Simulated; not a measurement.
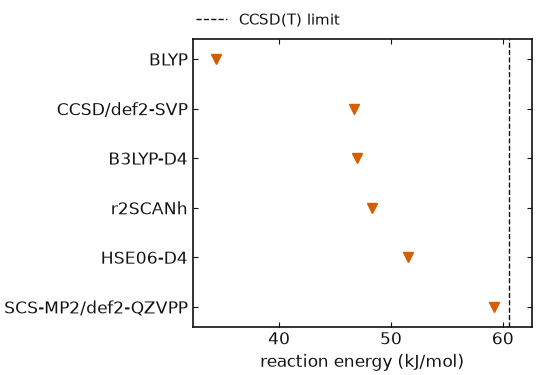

Electronic reaction energy of C₄H₁₀S (CCCCS) + H₂O (O) → CH₄OS (OCS) + C₃H₈ (CCC) (SMILES in brackets) at several levels (functionals in def2-TZVPP unless a basis is named), isolated molecules at PBE0-D4 triple-zeta geometries, minima by their frequencies, no zero-point or thermal terms. The line is frozen-core CCSD(T) at the basis limit (MP2 extrapolated from triple and quadruple zeta, plus CCSD(T) less MP2 in a smaller set). No dispersion term is added to BLYP and r2SCANh. The distance of CCSD/def2-SVP and SCS-MP2/def2-QZVPP to the limit includes basis error.

Question: Which level comes closest to the line (CCSD(T) limit), and which misses most?

Answer: Closest SCS-MP2/def2-QZVPP (59.2 kJ/mol), against 60.5 kJ/mol; farthest BLYP (34.4 kJ/mol).

Question: Give the values.

Answer:
| level | kJ/mol | less CCSD(T) limit |
| --- | --- | --- |
| BLYP | 34.4 | −26.1 |
| CCSD/def2-SVP | 46.7 | −13.8 |
| B3LYP-D4 | 46.9 | −13.6 |
| r2SCANh | 48.3 | −12.2 |
| HSE06-D4 | 51.6 | −8.9 |
| SCS-MP2/def2-QZVPP | 59.2 | −1.3 |
| CCSD(T) limit | 60.5 | 0.0 |

Note: one conformer of each flexible molecule.
